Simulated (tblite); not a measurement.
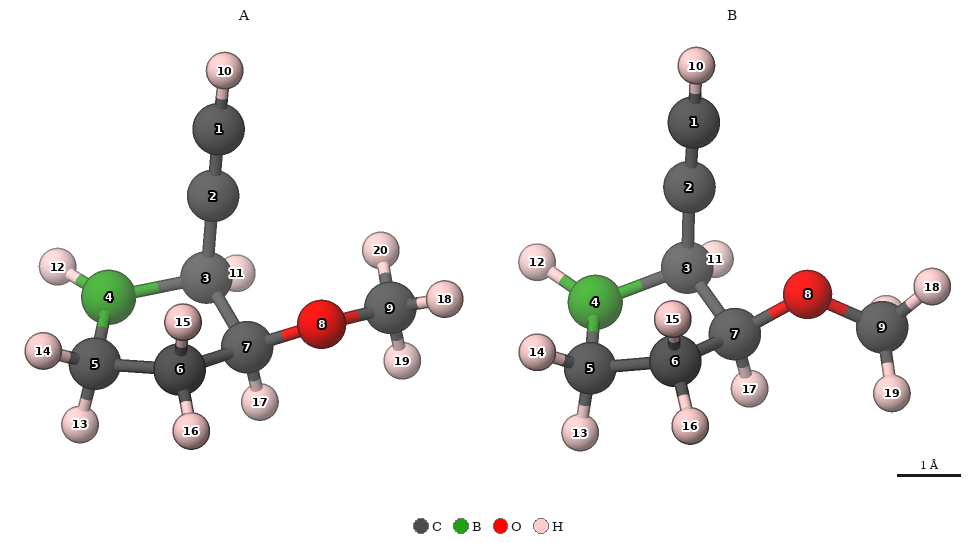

Two geometries of C7H11BO, drawn at one scale. One is the start of a relaxation, the other its converged end. A ball-and-stick model, seen face on.

Method: GFN2-xTB geometry optimisation, gas phase (tblite). 

Which one is relaxed?

Answer. Structure A is the relaxed one. The atom that moves furthest after the best rigid fit is H20 (1.14 Å). Largest moves by element: H 1.14 Å, O 0.60 Å, C 0.32 Å, B 0.13 Å. Near-neighbour distances that change, for instance: C3–C7 1.503 → 1.555 Å, C6–C7 1.488 → 1.532 Å, O8–C9 1.363 → 1.403 Å, B4–C5 1.606 → 1.571 Å. Bond angles that change, for instance: C3–C7–O8 105.2° → 115.9°, C5–C6–H16 105.3° → 113.4°, C7–C6–H15 115.2° → 107.2°. Among other motions, torsion angles change about C7–O8 by about 55°. Over 128 geometry steps the energy falls by 0.736 eV.

Run time: the GFN2-xTB geometry optimisation behind this (20 atoms in its input) took 1.5 s (wall time) on one thread of Arm Neoverse N1, with a peak memory of 0.18 GiB. The host was shared with other jobs.
